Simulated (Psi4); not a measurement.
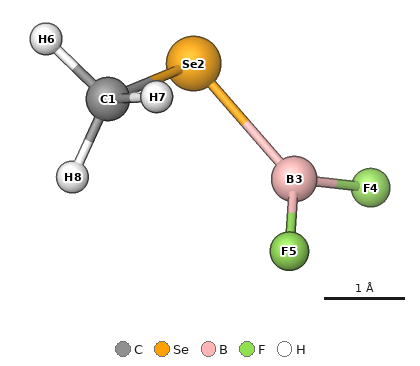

The structure (ball-and-stick view, seen at a tilt; atoms are numbered from 1 in the order of the input).

**Single-point calculation of CH3BF2Se**

CH3BF2Se, computed with r2SCAN/def2-TZVPP, RKS, dispersion D4 (Psi4 1.11).

The geometry was optimised with PBE0/def2-TZVP.

The input (input.in):
```
memory 5500 MB

molecule {
  0 1
  C
  Se 1 1.952759
  B 2 1.93188 1 98.16103
  F 3 1.318837 2 119.98546 1 -179.99651
  F 3 1.321242 4 117.88886 2 179.99344
  H 1 1.087998 2 106.34058 3 -179.87782
  H 1 1.086712 6 109.92297 2 119.00101
  H 1 1.086709 7 110.62158 6 -121.57904
  units angstrom
  symmetry c1
}

set {
  scf_type df
  dft_radial_points 99
  dft_spherical_points 590
}

energy_value, wavefunction = energy('r2scan-d4/def2-TZVPP', return_wfn=True)
print_variables()
```

Machine: 2 threads of Intel Xeon @ 2.50GHz (Skylake/Cascade Lake), 176 GiB of memory available, shared host.

Run as:
```bash
psi4 -n 2 input.in input.out
```

Output:
```
Psi4 1.11 release

   => Loading Basis Set <=

    Name: DEF2-TZVPP
    Role: ORBITAL
    Keyword: BASIS

   => R2SCAN-D4(BJ,EEQ)ATM: Empirical Dispersion <=

        a1 =       0.515592
        a2 =       5.773429
       alp =      16.000000
        s6 =       1.000000
        s8 =       0.601875
        s9 =       1.000000
        ga =       3.000000
        gc =       2.000000
        wf =       6.000000

         ---------------------------------------------------------
                                   SCF
                              RKS Reference
                        2 Threads,   5245 MiB Core
         ---------------------------------------------------------

  ==> Geometry <==

    Molecular point group: c1
    Full point group: C1

    Geometry (in Angstrom), charge = 0, multiplicity = 1:

       Center              X                  Y                   Z               Mass
    ------------   -----------------  -----------------  -----------------  -----------------
         C           -0.000018015658     0.828128765745    -1.863543365805    12.000000000000
         SE          -0.000018015658     0.828128765745     0.089215634195    79.916521800000
         B           -0.000018015658    -1.084187108128     0.363457011337    11.009305360000
         F           -0.000087596257    -1.574482822306     1.587769528788    18.998403162730
         F            0.000183845401    -1.938519165230    -0.644410598036    18.998403162730
         H            0.002208359422     1.872176092056    -2.169647713504     1.007825032230
         H           -0.894638414977     0.335328966202    -2.234684403199     1.007825032230
         H            0.892455552491     0.331486512531    -2.234722370004     1.007825032230

  Running in c1 symmetry.

  Rotational constants: A =      0.17665  B =      0.07650  C =      0.05393 [cm^-1]
  Rotational constants: A =   5295.97727  B =   2293.27520  C =   1616.78554 [MHz]
  Nuclear repulsion =  333.288193293252391

  Charge       = 0
  Multiplicity = 1
  Electrons    = 66
  Nalpha       = 33
  Nbeta        = 33

  ==> Algorithm <==

  SCF Algorithm Type is DF.
  DIIS enabled.
  MOM disabled.
  Fractional occupation disabled.
  Guess Type is SAD.
  Energy threshold   = 1.00e-06
  Density threshold  = 1.00e-06
  Integral threshold = 1.00e-12

  ==> Primary Basis <==

  Basis Set: DEF2-TZVPP
    Blend: DEF2-TZVPP
    Number of shells: 78
    Number of basis functions: 214
    Number of Cartesian functions: 244
    Spherical Harmonics?: true
    Max angular momentum: 3

  ==> DFT Potential <==

   => LibXC <=

    Version 7.1.2

   => Composite Functional: R2SCAN-D4BJEEQATM <=

    r2SCAN Meta-GGA XC Functional  (0.1021/acs.jpclett.0c02405)

    Deriv               =              1
    GGA                 =           TRUE
    Meta                =           TRUE

    Exchange Hybrid     =          FALSE
    MP2 Hybrid          =          FALSE

   => Exchange Functionals <=

    1.0000   XC_MGGA_X_R2SCAN

   => Correlation Functionals <=

    1.0000   XC_MGGA_C_R2SCAN

   => LibXC Density Thresholds  <==

    XC_MGGA_C_R2SCAN:  1.00E-15
    XC_MGGA_X_R2SCAN:  1.00E-11

   => Molecular Quadrature <=

    Radial Scheme          =       TREUTLER
    Pruning Scheme         =           NONE
    Nuclear Scheme         =       TREUTLER

    Blocking Scheme        =         OCTREE
    BS radius alpha        =              1
    Pruning alpha          =              1
    Radial Points          =             99
    Spherical Points       =            590
    Total Points           =         444487
    Total Blocks           =           3222
    Max Points             =            256
    Max Functions          =            200
    Weights Tolerance      =       1.00E-15

   => Loading Basis Set <=

    Name: (DEF2-TZVPP AUX)
    Role: JKFIT
    Keyword: DF_BASIS_SCF

  ==> Integral Setup <==

  DFHelper Memory: AOs need 0.213 GiB; user supplied 0.213 GiB.
  SCF_SUBTYPE=INCORE selected. In-core MEM_DF algorithm will be used.
  Using in-core AOs.

  ==> MemDFJK: Density-Fitted J/K Matrices <==

    J tasked:                   Yes
    K tasked:                    No
    wK tasked:                   No
    Memory [MiB]:               217
    Algorithm:                 Core
    Schwarz Cutoff:           1E-12
    Mask sparsity (%):       7.1447
    Fitting Condition:        1E-10

   => Auxiliary Basis Set <=

  Basis Set: (DEF2-TZVPP AUX)
    Blend: DEF2-UNIVERSAL-JKFIT
    Number of shells: 178
    Number of basis functions: 624
    Number of Cartesian functions: 795
    Spherical Harmonics?: true
    Max angular momentum: 5

  Cached 50.0% of DFT collocation blocks in 2.384 [GiB].

  Minimum eigenvalue in the overlap matrix is 5.0502640215E-04.
  Reciprocal condition number of the overlap matrix is 6.8110972883E-05.
    Using symmetric orthogonalization.

  ==> Pre-Iterations <==

  SCF Guess: Superposition of Atomic Densities via on-the-fly atomic UHF (no occupation information).

   -------------------------
    Irrep   Nso     Nmo
   -------------------------
     A        214     214
   -------------------------
    Total     214     214
   -------------------------

  ==> Iterations <==

                           Total Energy        Delta E     RMS |[F,P]|

   @DF-RKS iter SAD: -2663.20895451948991   -2.66321e+03   0.00000e+00
   @DF-RKS iter   1: -2665.21109023667441   -2.00214e+00   1.05752e-02 ADIIS/DIIS
   @DF-RKS iter   2: -2664.79537831251810    4.15712e-01   1.28103e-02 ADIIS/DIIS
   @DF-RKS iter   3: -2666.10382357356957   -1.30845e+00   9.99049e-04 ADIIS/DIIS
   @DF-RKS iter   4: -2666.11343472612361   -9.61115e-03   8.09442e-04 ADIIS/DIIS
   @DF-RKS iter   5: -2666.13157948334174   -1.81448e-02   1.10464e-04 ADIIS/DIIS
   @DF-RKS iter   6: -2666.13180783917005   -2.28356e-04   3.22797e-05 DIIS
   @DF-RKS iter   7: -2666.13182125821413   -1.34190e-05   1.37156e-05 DIIS
   @DF-RKS iter   8: -2666.13182521539511   -3.95718e-06   2.27859e-06 DIIS
   @DF-RKS iter   9: -2666.13182527027675   -5.48816e-08   1.17090e-06 DIIS
   @DF-RKS iter  10: -2666.13182529019150   -1.99148e-08   1.47836e-07 DIIS
  Energy and wave function converged.

  ==> Post-Iterations <==

   Electrons on quadrature grid:
      Ntotal   =   65.9999990615 ; deviation = -9.385e-07

    Orbital Energies [Eh]
    ---------------------

    Doubly Occupied:

       1A   -453.278253     2A    -57.880674     3A    -51.899887
       4A    -51.898490     5A    -51.897312     6A    -24.510130
       7A    -24.507202     8A    -10.073684     9A     -7.758640
      10A     -6.747803    11A     -5.681177    12A     -5.676155
      13A     -5.671677    14A     -2.019114    15A     -2.018509
      16A     -2.014644    17A     -2.010968    18A     -2.010698
      19A     -1.204674    20A     -1.177322    21A     -0.738390
      22A     -0.624000    23A     -0.539265    24A     -0.501308
      25A     -0.458967    26A     -0.458169    27A     -0.409785
      28A     -0.407698    29A     -0.403943    30A     -0.387920
      31A     -0.345427    32A     -0.298564    33A     -0.235139

    Virtual:

      34A     -0.021791    35A     -0.017401    36A      0.022831
      37A      0.076389    38A      0.088296    39A      0.109319
      40A      0.111126    41A      0.129530    42A      0.139119
      43A      0.156040    44A      0.200413    45A      0.213980
      46A      0.218519    47A      0.231657    48A      0.266029
      49A      0.270779    50A      0.311780    51A      0.326876
      52A      0.330765    53A      0.341139    54A      0.386907
      55A      0.415178    56A      0.443614    57A      0.470586
      58A      0.484853    59A      0.492531    60A      0.540018
      61A      0.560306    62A      0.607372    63A      0.618396
      64A      0.640258    65A      0.647200    66A      0.655616
      67A      0.659765    68A      0.659973    69A      0.722986
      70A      0.724210    71A      0.725229    72A      0.759137
      73A      0.819789    74A      0.830053    75A      0.859005
      76A      0.878024    77A      0.895371    78A      0.929479
      79A      0.944416    80A      0.959952    81A      0.986744
      82A      1.007918    83A      1.091359    84A      1.093048
      85A      1.102462    86A      1.129717    87A      1.137380
      88A      1.170589    89A      1.222373    90A      1.298630
      91A      1.321790    92A      1.325878    93A      1.390982
      94A      1.397492    95A      1.437608    96A      1.446421
      97A      1.464096    98A      1.473578    99A      1.496779
     100A      1.540050   101A      1.545333   102A      1.573976
     103A      1.601380   104A      1.613796   105A      1.636367
     106A      1.691159   107A      1.701996   108A      1.754282
     109A      1.755125   110A      1.810175   111A      1.843467
     112A      1.858191   113A      1.881201   114A      1.969616
     115A      2.013137   116A      2.033136   117A      2.068486
     118A      2.147104   119A      2.188985   120A      2.207472
     121A      2.310323   122A      2.334281   123A      2.450896
     124A      2.507747   125A      2.535713   126A      2.537013
     127A      2.590294   128A      2.598549   129A      2.631186
     130A      2.721983   131A      2.775202   132A      2.784271
     133A      2.803119   134A      2.829718   135A      2.853573
     136A      2.923929   137A      2.926751   138A      2.946394
     139A      2.967576   140A      3.004095   141A      3.021546
     142A      3.053646   143A      3.121934   144A      3.195586
     145A      3.370933   146A      3.425095   147A      3.474470
     148A      3.490714   149A      3.498026   150A      3.537524
     151A      3.542825   152A      3.573481   153A      3.634534
     154A      3.661330   155A      3.705115   156A      3.730090
     157A      3.769950   158A      3.789114   159A      3.877772
     160A      3.930684   161A      3.947568   162A      3.958812
     163A      4.024808   164A      4.078293   165A      4.122455
     166A      4.184625   167A      4.195920   168A      4.274988
     169A      4.283080   170A      4.345239   171A      4.391539
     172A      4.416570   173A      4.421426   174A      4.688694
     175A      4.708113   176A      4.745077   177A      5.210502
     178A      5.229485   179A      5.269287   180A      5.345127
     181A      5.362124   182A      5.469742   183A      5.499094
     184A      5.692209   185A      5.712336   186A      6.886787
     187A      6.930071   188A      6.937592   189A      6.949546
     190A      6.960736   191A      6.980639   192A      7.048502
     193A      7.097111   194A      7.153704   195A      7.163415
     196A      7.163875   197A      7.184227   198A      7.257977
     199A      7.462390   200A      7.558133   201A      8.353875
     202A      8.460153   203A      8.490671   204A      8.498845
     205A      8.805315   206A      8.887596   207A      8.937846
     208A      8.967499   209A      9.030238   210A      9.137258
     211A     15.139452   212A     23.435102   213A     57.107259
     214A     57.306049

    Final Occupation by Irrep:
              A
    DOCC [    33 ]
    NA   [    33 ]
    NB   [    33 ]

  @DF-RKS Final Energy: -2666.13182529019150

   => Energetics <=

    Nuclear Repulsion Energy =            333.2881932932523910
    One-Electron Energy =               -4373.1699453244291362
    Two-Electron Energy =                1492.4424909032418327
    DFT Exchange-Correlation Energy =    -118.6911791774778919
    Empirical Dispersion Energy =          -0.0013849847785496
    VV10 Nonlocal Energy =                  0.0000000000000000
    Total Energy =                      -2666.1318252901915002

Computation Completed

Properties will be evaluated at   0.000000,   0.000000,   0.000000 [a0]

Properties computed using the SCF density matrix

 Multipole Moments:

 ------------------------------------------------------------------------------------
     Multipole            Electronic (a.u.)      Nuclear  (a.u.)        Total (a.u.)
 ------------------------------------------------------------------------------------

 L = 1.  Multiply by 2.5417464519 to convert [e a0] to [Debye]
 Dipole X            :         -0.0001978            0.0001531           -0.0000446
 Dipole Y            :          2.9897170           -2.5961270            0.3935901
 Dipole Z            :          7.7639649           -8.4649671           -0.7010022
 Magnitude           :                                                    0.8039385

 ------------------------------------------------------------------------------------

	total time  =         64 seconds =       1.07 minutes

  Variable Map:
  ----------------------------------------------------------------------------
  "CURRENT ENERGY"                                    =>   -2666.131825290192
  "CURRENT REFERENCE ENERGY"                          =>   -2666.131825290192
  "DD SOLVATION ENERGY"                               =>       0.000000000000
  "DFT FUNCTIONAL TOTAL ENERGY"                       =>   -2666.130440305413
  "DFT TOTAL ENERGY"                                  =>   -2666.131825290192
  "DFT VV10 ENERGY"                                   =>       0.000000000000
  "DFT XC ENERGY"                                     =>    -118.691179177478
  "DISPERSION CORRECTION ENERGY"                      =>      -0.001384984779
  "GRID ELECTRONS ALPHA"                              =>      32.999999530772
  "GRID ELECTRONS BETA"                               =>      32.999999530772
  "GRID ELECTRONS TOTAL"                              =>      65.999999061543
  "NUCLEAR REPULSION ENERGY"                          =>     333.288193293252
  "ONE-ELECTRON ENERGY"                               =>   -4373.169945324429
  "PCM POLARIZATION ENERGY"                           =>       0.000000000000
  "PE ENERGY"                                         =>       0.000000000000
  "R2SCAN-D4(BJ,EEQ)ATM DISPERSION CORRECTION ENERGY" =>      -0.001384984779
  "SCF ITERATION ENERGY"                              =>   -2666.131825290192
  "SCF ITERATIONS"                                    =>      10.000000000000
  "SCF TOTAL ENERGY"                                  =>   -2666.131825290192
  "TWO-ELECTRON ENERGY"                               =>    1492.442490903242
  "XC GRID RADIAL POINTS"                             =>      99.000000000000
  "XC GRID SPHERICAL POINTS"                          =>     590.000000000000
  "XC GRID TOTAL POINTS"                              =>  444487.000000000000

  Array Variable Map:
  ----------------------------------------------------------------------------
  "CURRENT DIPOLE"                                    =>      -0.000044622453 ... -0.701002164355 1 by 3
  "SCF DIPOLE"                                        =>      -0.000044622453 ... -0.701002164355 1 by 3
  "SCF TOTAL ENERGIES"                                =>   -2663.208954519490 ... -2666.131825290192 1 by 11

    Psi4 run time: 0:01:03.72
```

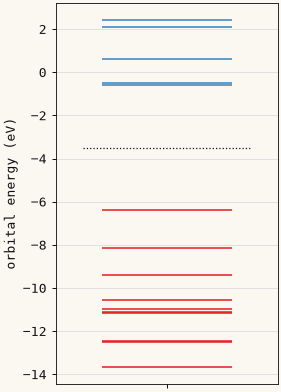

Orbital energies near the frontier; the dotted line parts filled from empty levels, and levels within 0.02 eV of each other stand side by side. Highest filled −6.40 eV, lowest empty −0.59 eV, 5.81 eV apart.

Key numbers:

| quantity | value |
| --- | --- |
| outcome | converged |
| total energy | −2666.131825 hartree |
| dispersion energy | −0.001385 hartree |
| basis functions | 214 |
| HOMO | −6.40 eV |
| LUMO | −0.59 eV |
| dipole moment | 2.04 D |
| wall time | 66 s (CPU time 3.9 min) |
| peak memory | 2.9 GiB |
